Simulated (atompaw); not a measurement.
**Lu: generating and testing a PAW (atompaw) potential**

Aim: build the potential from the settings below, then test how well it stands in for the atom: scattering, ghost states and the plane-wave cutoff that it needs.

Program: atompaw 4.2.0.5. Reference atom: PBE, scalar-relativistic, spherical and spin-unpolarised. All values are calculated.

### Step 1. Starting point

The settings as typed:

```
element                 : lutetium (Lu, Z = 71)
type                    : PAW
frozen core             : [Kr] 4d10
valence charge          : 25
reference configuration : 4f14 5s2 5p6 5d1 6s2 6p0
partial waves           : 5s (bound): rc 1.95 bohr; 6s (bound): rc 2.10 bohr; 5p (bound): rc 1.60 bohr; 6p (bound, empty): rc 2.20 bohr; 5d (bound): rc 2.20 bohr; 5d channel at 1.1 Ry: rc 2.20 bohr; 4f (bound): rc 0.80 bohr; 4f channel at 3.05 Ry: rc 0.80 bohr
local potential         : troulliermartins scheme with l = 4 at 0.5 Ry, radius 2.05 bohr
core correction         : smooth core density matched at 2.00 bohr
augmentation charge     : besselshape compensation charge, radius 1.70 bohr; PAW radius 2.20 bohr; waves and projectors: custom polynom vanderbiltortho
```

An earlier all-electron run gives the scale for the radii.

All-electron outer shells of the reference configuration (PBE, scalar-relativistic, ld1.x):

```tsv
shell	level (eV)	outermost node (bohr)	outermost maximum (bohr)
4p	-358.18	0.25	0.47
4d	-191.92	0.23	0.48
5s	-61.06	0.57	1.04
5p	-31.66	0.61	1.19
4f	-9.62	–	0.47
6s	-4.66	1.41	3.08
5d	-1.75	0.68	1.84
6p	-1.34	1.73	4.26
```

### Step 2. The generation run

Lu.input

```
Lu 71
GGA-PBE scalarrelativistic loggrid 2001 logderivrange -6 5 276
6 6 5 4 0 0
6 1 0
5 2 1
0 0 0
c
c
c
c
v
v
c
c
c
v
v
c
c
v
v
3
2.20 1.70 2.05 2.00
n
n
y
1.1
n
y
3.05
n
custom polynom vanderbiltortho besselshape
4 0.5 troulliermartins
1.95
2.10
1.60
2.20
2.20
2.20
0.80
0.80
PWSCFOUT
UPFDX 0.0125d0 UPFXMIN -7.d0 UPFZMESH 71.d0
END
```

The run is started by

```sh
$ atompaw < Lu.input > Lu.log
```

Output in the file Lu (summary file):

```text
 Completed calculations for Lu (AE)

 Exchange-correlation type: GGA, Perdew-Burke-Ernzerhof

 Radial integration grid is logarithmic 
 r0 =   9.6007809E-05 h =   6.8165544E-03   n =      2001 rmax =   8.0000000E+01

 Scalar relativistic calculation

 AEatom converged in  32 iterations
   nz     =  71.00
   delta  =       2.024955938860E-14

 All Electron Orbital energies:         
  n  l      occupancy      energy
  1  0      2.0000000E+00 -4.6485366E+03
  2  0      2.0000000E+00 -7.9128446E+02
  3  0      2.0000000E+00 -1.7932360E+02
  4  0      2.0000000E+00 -3.5698852E+01
  5  0      2.0000000E+00 -4.4877726E+00
  6  0      2.0000000E+00 -3.4245768E-01
  2  1      6.0000000E+00 -6.9605470E+02
  3  1      6.0000000E+00 -1.5075155E+02
  4  1      6.0000000E+00 -2.6325643E+01
  5  1      6.0000000E+00 -2.3270895E+00
  6  1      0.0000000E+00 -9.8833967E-02
  3  2      1.0000000E+01 -1.1647558E+02
  4  2      1.0000000E+01 -1.4105496E+01
  5  2      1.0000000E+00 -1.2859065E-01
  4  3      1.4000000E+01 -7.0734468E-01

 Total energy
   Total                    :   -29126.68893053200372

 ---
 Completed calculations for Lu (SC)

 Exchange-correlation type: GGA, Perdew-Burke-Ernzerhof

 Radial integration grid is logarithmic 
 r0 =   9.6007809E-05 h =   6.8165544E-03   n =      2001 rmax =   8.0000000E+01

 Scalar relativistic calculation

 SCatom converged in   4 iterations
   nz     =  71.00
   delta  =       1.061667052083E-15

 Valence Electron Orbital energies:         
  n  l      occupancy      energy
   5  0      2.0000000E+00 -4.4877726E+00
   6  0      2.0000000E+00 -3.4245768E-01
   5  1      6.0000000E+00 -2.3270895E+00
   6  1      0.0000000E+00 -9.8833967E-02
   5  2      1.0000000E+00 -1.2859065E-01
   4  3      1.4000000E+01 -7.0734467E-01

 Total energy
   Total                    :   -29126.68893054749424
   Valence                  :    -1079.82641335665426

 PAW parameters: 
       lmax =            3
         rc =    2.2026475378551784     
        irc =         1474
   rc_shape =    1.6999827553452056     
    rc_vloc =    2.0574995688967030     
    rc_core =    2.0021546717115468     
   Vloc: Norm-conserving Troullier-Martins with l= 4;e=   5.0000E-01
   Projector type: polynomial pseudization + Vanderbilt ortho.
   Bessel compensation charge shape zeroed at   1.7000E+00

 Number of basis functions     8
 No.   n  nodes  l      Energy         Cp coeff         Occ
  1    5    4    0   -0.4487773E+01  0.1919063E+01  0.2000000E+01
  2    6    5    0   -0.3424577E+00  0.2176484E+02  0.2000000E+01
  3    5    3    1   -0.2327090E+01  0.2276649E+01  0.6000000E+01
  4    6    4    1   -0.9883397E-01  0.1034256E+03  0.0000000E+00
  5    5    2    2   -0.1285906E+00  0.7761898E+02  0.1000000E+01
  6  999    3    2    0.1100000E+01  0.2467849E+01  0.0000000E+00
  7    4    0    3   -0.7073447E+00 -0.6052947E+01  0.1400000E+02
  8  999    1    3    0.3050000E+01 -0.3717414E+02  0.0000000E+00

 Eigenvalues of overlap operator (in the basis of projectors):
    1        2.27709437E-01
    2        5.43318576E-01
    3        7.28638607E-01
    4        2.09037143E+00
    5        5.50596036E+01
    6        6.07876966E+02
    7        2.47177112E+03
    8        1.27153283E+04

 Orbital leakage outside PAW augmentation regions
   orb  is_core?  %out_of_sphere
   1 0    T           0.00
   2 0    T           0.00
   3 0    T          -0.00
   4 0    T           0.00
   5 0    F           1.63
   6 0    F          89.69
   2 1    T          -0.00
   3 1    T           0.00
   4 1    T           0.00
   5 1    F           6.91
   6 1    F          97.34
   3 2    T          -0.00
   4 2    T           0.00
   5 2    F          61.43
   4 3    F           1.02

 Summary of PAW energies
   Total valence energy     :  -1079.82640729230388
   Smooth energy            :    348.23475519748547
   One center               :  -1428.06116248978924
   Smooth kinetic           :    318.60569026214887
   Vloc energy              :     23.02918854914577
   Smooth exch-corr         :    -35.14363597598037
   One-center xc            :   -565.13512865485075
```

It took 11 s on 1 thread, shared host.

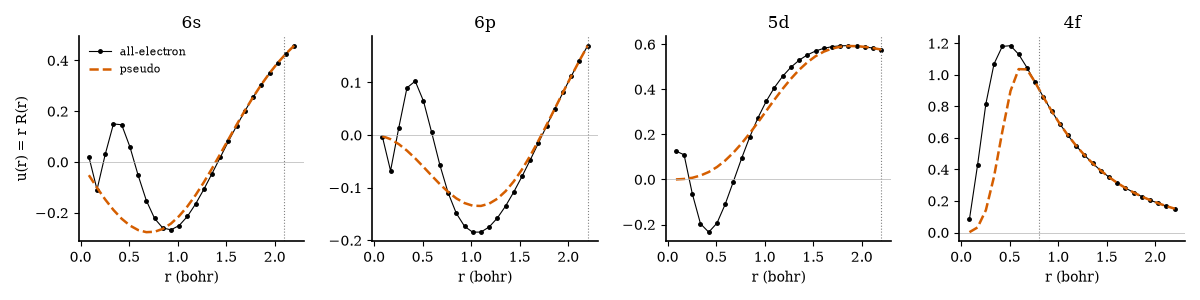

All-electron and pseudo partial waves (6s, 6p, 5d, 4f), with the matching radii dotted. The curves join 26 sampled radii, too few to resolve the innermost nodes.

### Step 3. Logarithmic derivatives

Taken from the files of the generation run. The phase is arctan(r·u′/u) with u = r·R, unwrapped, with energies in Ry. A pole is an energy at which the radial function vanishes at the test radius. The pseudo phase is shifted by a multiple of π to meet the all-electron one at the reference energy. Levels narrower than the energy grid can be missing from the poles. The last column is the largest difference on the grid between −1 and +1 Ry.

| channel | radius (bohr) | reference (Ry) | poles AE | poles PS | window around the reference with phases within 0.05 rad (Ry) | largest difference near zero (rad) |
| --- | --- | --- | --- | --- | --- | --- |
| s | 2.20 | -0.34 | -4.26 | -4.26 | the whole range | 0.005 |
| p | 2.20 | -0.10 | -1.76 | -1.76 | below 2.5 | 0.001 |
| d | 2.20 | -0.13 | 1.75 | 1.75 | the whole range | 0.000 |
| f | 2.20 | -0.71 | -0.65 | -0.65 | the whole range | 0.000 |

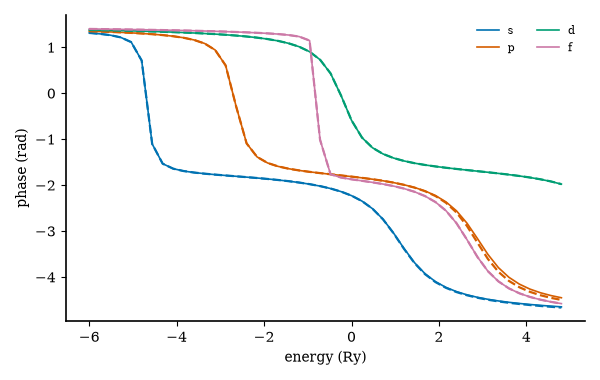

All-electron (solid) and pseudo (dashed) phases against energy.

### Step 4. Plane-wave convergence, by spherical Bessel functions

A separate test, outside the generator: the pseudo-atom's Hamiltonian at the reference potential is diagonalised in spherical Bessel functions j_l(qr) that vanish at 20 bohr, with q² up to the cutoff.

All-electron valence levels (Ry): 5s -4.4878, 6s -0.3425, 5p -2.3271, 6p -0.0988, 5d -0.1286, 4f -0.7073. The lowest levels of each channel (Ry) by cutoff; the last column sums, over occupied levels, occupation times the distance from the level at 400 Ry. A positive value at high cutoff is not a bound level.

```tsv
cutoff (Ry)	s #1	s #2	p #1	p #2	d #1	f #1	Σ f·Δε (mRy)
8	-4.4154	-0.3357	-1.3007	-0.0756	-0.0651	0.0969	17627.4
25	-4.4875	-0.3424	-2.3266	-0.0988	-0.1283	0.0969	11250.4
50	-4.4878	-0.3425	-2.3271	-0.0988	-0.1286	0.0969	11247.0
100	-4.4878	-0.3425	-2.3271	-0.0988	-0.1286	0.0969	11246.3
180	-4.4878	-0.3425	-2.3271	-0.0988	-0.1286	-0.6887	247.7
400	-4.4878	-0.3425	-2.3271	-0.0988	-0.1286	-0.7064	0.0
```

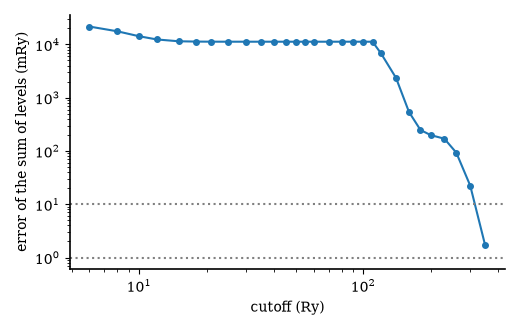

Occupation-weighted error of the valence levels against the cutoff; the dotted lines mark 10 and 1 mRy.

The sum stays within 10 mRy only somewhere over 300 Ry and within 1 mRy only somewhere over 300 Ry. The sum leaves out empty levels, which can need more. Ghost test: no level below the all-electron spectrum of its channel (s, p, d, f tested).

### Step 5. Outcome

```
                                                quantity                                              value
               cutoffs for 10 and 1 mRy, occupied levels                        over 300 Ry and over 300 Ry
                                            bound ghosts                                         none found
largest phase difference near zero energy, channels read                                          0.005 rad
         lowest eigenvalue of the overlap (Bessel basis)                                          0.657 (p)
        share of valence orbitals outside the PAW sphere  5s 2 %, 6s 90 %, 5p 7 %, 6p 97 %, 5d 61 %, 4f 1 %
                                                UPF file                                            written
```

It counts as very hard, with over 300 Ry needed at the looser tolerance. The slowest occupied level is 4f: taken alone it needs over 300 Ry to come within 1 mRy, against 25 Ry for 5p. No bound ghost shows below the valence levels. Near zero energy the phases of the channels with partial waves agree within 0.005 rad. These are tests on the free atom; a crystal test is still owed.
